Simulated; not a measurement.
# Density of states of amorphous SnO₂

Amorphous SnO₂. The cell has 72 atoms. It was melted and quenched with a classical force field, then relaxed with the functional used here. A PBE calculation by the program (a plane-wave cutoff of 420 eV and the Γ point alone). The curves show what each element contributes.

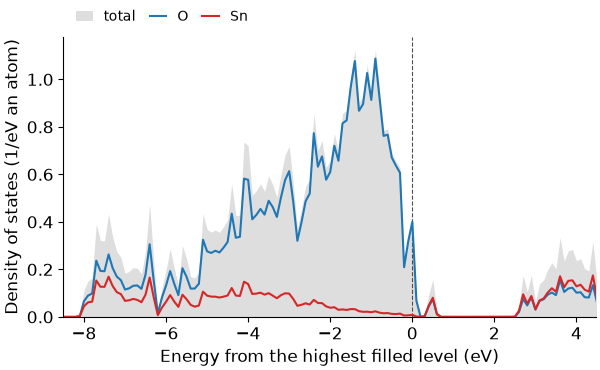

The gap between the highest filled and the lowest empty level is 0.5 eV. Only the Γ point was run; other k-points may narrow this a little. The uppermost 1.5 eV of filled states are almost all O p. The lone peak at 0.5 eV is a single level: the Γ point catches only the bottom of that band, and more k-points would fill the empty stretch above it. Gaps from PBE are as a rule too small. Spin–orbit coupling is left out. This cell is one sample of the disorder; single levels at the edges of the gap, and with them its width, differ from sample to sample.

Cost of the run (SCF and DOS, PBE, SnO2, 72 atoms, k-mesh 1×1×1, cutoff 420 eV): 33 s of wall time on 4 threads of Arm Neoverse V1, shared host.
